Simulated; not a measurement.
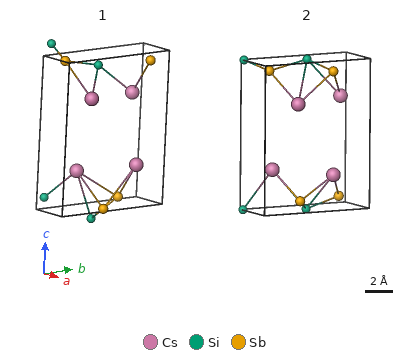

Two geometries of crystalline Cs₂SiSb₂ (built on the Li2ZrN2-164 type type), drawn at one scale. One is the start of a relaxation, the other its converged end. Style: ball-and-stick. Shown: the cell of the calculation, reduced to other axes, slightly off an axis. Lengths and directions refer to the drawn axes.

Computed with DFT, PBEsol, plane waves, PAW. (plane-wave cutoff 420 eV; k-point mesh 4 × 4 × 2; occupations fermi dirac; smearing width 0.05 eV; no spin polarisation; cell and atoms relaxed; force threshold 0.01 eV/Å; at most 120 steps)

### Which of the two is the end point?

Structure 1 is the relaxed one. Case: shaken. The atom that moves furthest relative to the cell is a Sb atom (1.38 Å roughly along +b). Largest moves by element: Sb 1.38 Å, Si 1.14 Å, Cs 0.82 Å. Cell: a 4.872 → 5.202 Å (+6.8 %), b 8.511 → 8.139 Å (−4.4 %), c 11.353 → 11.629 Å (+2.4 %), α 88.5° → 82.9°, β 88.9° → 89.8°. Volume +3.8 %. Near-neighbour distances that change, for instance: Cs–Sb 6.170 → 3.947 Å, Cs–Sb 6.149 → 3.947 Å, Cs–Si 3.779 → 5.629 Å, Cs–Sb 3.660 → 5.492 Å. Bonds break, among them: Cs–Sb (3.66 → 5.49 Å), Cs–Sb (3.85 → 5.49 Å). Among the angles between lasting bonds that change: Cs–Sb–Si 69.2° → 120.9°, Sb–Sb–Cs 138.2° → 89.9°, Sb–Sb–Cs 134.4° → 89.9°. Within 0.06 Å the space group is P1 at the start and P2_1/m at the end; at a tighter tolerance small leftover displacements or strains of the cell lower it. Over 16 accepted moves (18 points after the start) the energy falls by 189 meV per atom. The largest force component goes from 1.2 to 0.0045 eV/Å. The pressure goes from 1.48 to 0.00 GPa. The line search rejected the trial step at point 13 of the run. At 1 point the geometry stayed and the basis and grid were re-selected for the new cell (energy shift of 0.2 meV per atom at most each time). Cost: 8.7 min on 2 threads of Arm Neoverse V2, on a shared host, peak memory 0.95 GiB.
